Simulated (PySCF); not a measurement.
**C3H11PSi2: spin–spin coupling calculation**

- system: C3H11PSi2
- method: BP86/def2-SVP indirect spin-spin coupling, non-relativistic, gas phase (PySCF 2.14.0)

Some settings of this run were made unusual or wrong on purpose. The geometry comes from this level: GFN2-xTB. Figures and captions count atoms from 1; the log counts them from 0 in places.

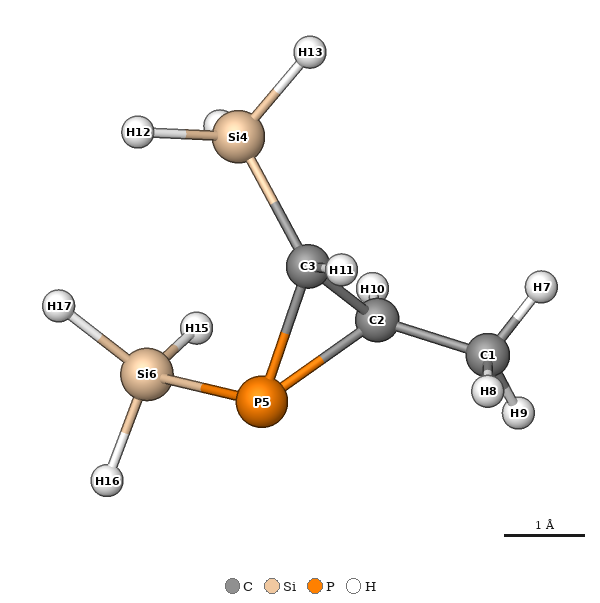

Figure 1. The input geometry (ball-and-stick view, seen at a tilt; atoms are numbered from 1 in the order of the input).

## The input
```
{"job": {"kind": "j", "xc": "BP86", "basis": "def2-SVP", "scf": {"guess": "1e", "max_cycle": 65}}, "charge": 0, "multiplicity": 1}
C     -0.348139     2.473750     0.278792
C     -0.254369     0.968734     0.273037
C      0.635295     0.285681    -0.721231
Si     1.898026    -1.017600    -0.205156
P     -1.182840     0.011928    -1.019569
Si    -1.663404    -1.884628     0.071010
H      0.530428     2.899342     0.765282
H     -0.402230     2.857351    -0.738533
H     -1.234289     2.803044     0.818884
H     -0.269789     0.534320     1.269832
H      1.018444     0.967627    -1.481130
H      2.066042    -2.002866    -1.273314
H      3.156991    -0.304203     0.030976
H      1.463434    -1.670341     1.031591
H     -1.490358    -1.777086     1.524256
H     -3.076067    -2.126922    -0.222861
H     -0.854174    -3.006100    -0.411776
```

The first line tells a small driver script what to run in PySCF; the rest is the geometry in Å.

Machine: 1 CPU thread, shared host.

Run as:
```bash
OMP_NUM_THREADS=1 python <driver script> task.json out
```

## What the program printed
```
final grid: 128496 points
cycle   1  E = -857.8579340324  dE =  1.024e+02  |g| = 9.389e+00  |ddm| = 6.332e+01
cycle   2  E = -902.9137438401  dE = -4.506e+01  |g| = 1.066e+01  |ddm| = 7.930e+01
cycle   3  E = -1015.4396382615  dE = -1.125e+02  |g| = 6.246e+00  |ddm| = 5.524e+01
cycle   4  E = -1008.2830984732  dE =  7.157e+00  |g| = 8.912e+00  |ddm| = 2.552e+01
cycle   5  E = -1035.6164715967  dE = -2.733e+01  |g| = 3.165e+00  |ddm| = 2.622e+01
cycle   6  E = -1035.0042999901  dE =  6.122e-01  |g| = 2.730e+00  |ddm| = 2.177e+01
cycle   7  E = -1040.5521581440  dE = -5.548e+00  |g| = 9.631e-01  |ddm| = 1.650e+01
cycle   8  E = -1040.7004593522  dE = -1.483e-01  |g| = 8.672e-01  |ddm| = 3.159e+00
cycle   9  E = -1040.8921024383  dE = -1.916e-01  |g| = 3.940e-01  |ddm| = 1.847e+00
cycle  10  E = -1040.9437037098  dE = -5.160e-02  |g| = 1.309e-01  |ddm| = 7.657e-01
cycle  11  E = -1040.9501231038  dE = -6.419e-03  |g| = 3.781e-02  |ddm| = 2.879e-01
cycle  12  E = -1040.9505874091  dE = -4.643e-04  |g| = 9.948e-03  |ddm| = 8.282e-02
cycle  13  E = -1040.9506165889  dE = -2.918e-05  |g| = 3.920e-03  |ddm| = 2.176e-02
cycle  14  E = -1040.9506210582  dE = -4.469e-06  |g| = 1.125e-03  |ddm| = 6.148e-03
cycle  15  E = -1040.9506214511  dE = -3.930e-07  |g| = 3.191e-04  |ddm| = 1.937e-03
cycle  16  E = -1040.9506214802  dE = -2.910e-08  |g| = 9.236e-05  |ddm| = 6.143e-04
cycle  17  E = -1040.9506214832  dE = -2.999e-09  |g| = 1.246e-05  |ddm| = 1.865e-04
cycle  18  E = -1040.9506214832  dE = -7.731e-12  |g| = 1.234e-05  |ddm| = 3.432e-05
converged SCF energy = -1040.9506214832

Indirect spin-spin couplings (Hz)
  i      j    bonds     total        FC       PSO       DSO        SD
  0 C    1 C    1     88.033    88.432    -0.637     0.239         -
  0 C    2 C    2     -3.098    -2.890    -0.225     0.017         -
  0 C    3 Si   3     -0.929    -0.927    -0.040     0.029     0.009
  0 C    4 P    2     18.763    18.792    -0.057    -0.006     0.034
  0 C    5 Si   3     -3.752    -3.781    -0.018     0.037     0.011
  0 C    6 H    1    158.732   157.136     0.889     0.707         -
  0 C    7 H    1    160.027   158.451     0.824     0.752         -
  0 C    8 H    1    163.099   161.553     0.846     0.700         -
  0 C    9 H    2     -0.908    -0.937     0.158    -0.129         -
  0 C   10 H    3      5.768     5.637    -0.035     0.167         -
  0 C   11 H    4      0.565     0.702     0.127    -0.264         -
  0 C   14 H    4     -0.283    -0.274     0.071    -0.079         -
  0 C   15 H    4     -0.272    -0.158     0.078    -0.192         -
  0 C   16 H    4      1.720     1.864     0.116    -0.261         -
  1 C    2 C    1     46.944    48.462    -1.820     0.302         -
  1 C    3 Si   2      1.733     1.527     0.177    -0.011     0.039
  1 C    4 P    1    -50.483   -50.122    -0.010     0.254    -0.605
  1 C    5 Si   2      2.874     2.693     0.159    -0.012     0.034
  1 C    6 H    2     -5.069    -5.229     0.171    -0.011         -
  1 C    7 H    2     -8.409    -8.488     0.084    -0.005         -
  1 C    8 H    2     -6.362    -6.419     0.077    -0.019         -
  1 C    9 H    1    199.921   198.398     0.280     1.243         -
  1 C   10 H    2     -4.656    -4.667    -0.003     0.015         -
  1 C   11 H    3      6.456     6.681     0.083    -0.308         -
  1 C   12 H    3     -0.268    -0.225     0.021    -0.065         -
  1 C   13 H    3      3.015     2.912    -0.049     0.152         -
  1 C   14 H    3      7.408     7.297    -0.110     0.221         -
  1 C   15 H    3      0.651     0.867     0.030    -0.245         -
  1 C   16 H    3      3.055     3.214     0.039    -0.198         -
  2 C    3 Si   1    -66.713   -67.031     1.457    -0.120    -1.019
  2 C    4 P    1    -51.744   -53.638     2.161     0.255    -0.521
  2 C    5 Si   2      3.047     2.968     0.094    -0.006    -0.009
  2 C    6 H    3      0.978     0.922     0.051     0.005         -
  2 C    7 H    3      3.095     2.979    -0.032     0.148         -
  2 C    8 H    3     11.213    11.342     0.233    -0.361         -
  2 C    9 H    2     -0.027    -0.049     0.021     0.002         -
  2 C   10 H    1    184.835   183.009     0.609     1.217         -
  2 C   11 H    2      2.554     2.668    -0.053    -0.061         -
  2 C   12 H    2      4.990     5.064    -0.053    -0.021         -
  2 C   13 H    2      2.045     2.152    -0.048    -0.059         -
  2 C   14 H    3     -0.235    -0.270     0.057    -0.023         -
  2 C   15 H    3      5.648     5.920     0.074    -0.346         -
  2 C   16 H    3      4.033     3.986    -0.004     0.052         -
  3 Si   4 P    2      2.435     1.366     1.137     0.016    -0.084
  3 Si   5 Si   3      7.074     6.913     0.122     0.010     0.029
  3 Si   6 H    4      0.182     0.167    -0.034     0.037     0.011
  3 Si   7 H    4      0.210     0.234    -0.124     0.138    -0.037
  3 Si   8 H    4     -0.631    -0.660    -0.159     0.189    -0.002
  3 Si   9 H    3     -5.415    -5.405     0.033    -0.097     0.054
  3 Si  10 H    2      0.903     0.751     0.163     0.074    -0.084
  3 Si  11 H    1   -174.139  -174.352     0.649    -0.219    -0.216
  3 Si  12 H    1   -165.984  -166.184     0.606    -0.210    -0.196
  3 Si  13 H    1   -166.968  -167.076     0.549    -0.250    -0.192
  3 Si  15 H    4     -1.317    -1.482    -0.060     0.210     0.016
  4 P    5 Si   1     72.819    73.944     6.065    -0.092    -7.099
  4 P    6 H    3     20.973    21.387     0.074    -0.539     0.050
  4 P    7 H    3      3.856     3.433     0.486     0.174    -0.236
  4 P    8 H    3      1.118     1.052    -0.122    -0.125     0.313
  4 P    9 H    2     -2.146    -1.783     0.470    -0.169    -0.664
  4 P   10 H    2     13.564    12.525     1.781    -0.057    -0.686
  4 P   11 H    3      0.386     0.518    -0.092    -0.065     0.026
  4 P   12 H    3     -0.593     0.061    -0.255    -0.486     0.086
  4 P   13 H    3      0.772     0.856     0.308    -0.096    -0.296
  4 P   14 H    2      2.574     2.631     0.217    -0.274    -0.000
  4 P   15 H    2     42.718    42.811    -0.089    -0.104     0.101
  4 P   16 H    2      4.922     4.910     0.160    -0.220     0.072
  5 Si   6 H    4     -0.658    -0.703    -0.137     0.172     0.009
  5 Si   7 H    4      0.259     0.262    -0.140     0.186    -0.049
  5 Si   9 H    3     -4.359    -4.365     0.091    -0.170     0.085
  5 Si  10 H    3     -5.892    -5.993    -0.164     0.267    -0.002
  5 Si  12 H    4     -1.677    -1.818    -0.080     0.200     0.021
  5 Si  14 H    1   -164.829  -164.882     0.516    -0.245    -0.218
  5 Si  15 H    1   -170.782  -170.925     0.587    -0.221    -0.223
  5 Si  16 H    1   -164.338  -164.368     0.493    -0.243    -0.219
  6 H    7 H    2    -11.722   -11.397     2.071    -2.395         -
  6 H    8 H    2    -11.526   -11.158     2.145    -2.513         -
  6 H    9 H    3      1.946     1.835     0.446    -0.335         -
  6 H   11 H    5     -0.482     0.056     0.391    -0.930         -
  6 H   14 H    5      0.151     0.219     0.346    -0.413         -
  6 H   15 H    5     -0.528    -0.062     0.489    -0.955         -
  6 H   16 H    5      0.567     1.004     0.467    -0.905         -
  7 H    8 H    2    -11.843   -11.525     2.071    -2.389         -
  7 H    9 H    3      7.519     8.210     1.868    -2.559         -
  7 H   10 H    4      0.464    -0.389    -1.033     1.885         -
  7 H   11 H    5     -0.433    -0.026     0.387    -0.794         -
  7 H   13 H    5     -0.250     0.136     0.574    -0.961         -
  7 H   14 H    5     -0.316     0.004     0.505    -0.825         -
  7 H   15 H    5     -0.354     0.083     0.312    -0.749         -
  7 H   16 H    5     -0.436     0.109     0.437    -0.981         -
  8 H    9 H    3      2.132     1.935     0.329    -0.133         -
  8 H   10 H    4     -0.547    -0.230     1.052    -1.370         -
  8 H   11 H    5     -0.190     0.336     0.585    -1.111         -
  8 H   12 H    5     -0.293    -0.039     0.528    -0.781         -
  8 H   13 H    5     -0.234    -0.064     0.440    -0.610         -
  8 H   14 H    5      0.292     0.224     0.050     0.018         -
  8 H   16 H    5     -0.581    -0.018     0.409    -0.972         -
  9 H   10 H    3      4.820     5.464     1.692    -2.337         -
  9 H   11 H    4     -0.755     0.074     0.405    -1.234         -
  9 H   12 H    4     -0.301    -0.110     0.074    -0.265         -
  9 H   13 H    4      0.748    -0.209    -0.828     1.785         -
  9 H   14 H    4      0.626    -0.595    -1.098     2.319         -
  9 H   15 H    4     -0.232     0.438     0.133    -0.803         -
  9 H   16 H    4     -0.680    -0.245     0.068    -0.503         -
 10 H   11 H    3     -0.348    -0.118     0.245    -0.475         -
 10 H   12 H    3      1.640     1.474    -0.018     0.184         -
 10 H   13 H    3      4.175     5.401     0.887    -2.112         -
 10 H   15 H    4     -0.640     0.200     0.581    -1.421         -
 10 H   16 H    4     -0.818    -0.412     0.493    -0.899         -
 11 H   12 H    2      0.136     1.677     0.543    -2.084         -
 11 H   13 H    2     -0.424     1.052     0.487    -1.963         -
 11 H   15 H    5     -0.561    -0.004     0.223    -0.780         -
 11 H   16 H    5      0.930     0.088    -0.423     1.264         -
 12 H   13 H    2     -1.295     0.163     0.472    -1.930         -
 12 H   14 H    5     -0.360     0.111     0.228    -0.699         -
 12 H   15 H    5     -0.749     0.074     0.374    -1.196         -
 12 H   16 H    5     -0.851    -0.157     0.262    -0.956         -
 13 H   14 H    5      1.737     0.710    -0.555     1.582         -
 13 H   16 H    5      1.277     0.409    -0.407     1.274         -
 14 H   15 H    2     -1.926    -0.563     0.528    -1.891         -
 14 H   16 H    2     -1.520    -0.246     0.481    -1.755         -
 15 H   16 H    2     -3.222    -1.802     0.563    -1.983         -
```

## Outcome

```json
{"quantity": "outcome", "value": "converged"}
{"quantity": "total energy", "value": "−1040.950621 hartree"}
{"quantity": "HOMO", "value": "−5.96 eV"}
{"quantity": "LUMO", "value": "−1.08 eV"}
{"quantity": "dipole moment", "value": "1.25 D"}
{"quantity": "wall time", "value": "40 s"}
{"quantity": "peak memory", "value": "0.5 GiB"}
```

Some settings of this run were drawn to be unusual or wrong. It converged; results that depend on the unusual settings are not reference values.

Hardware: one thread of Arm Neoverse V1. The machine was shared with other jobs.
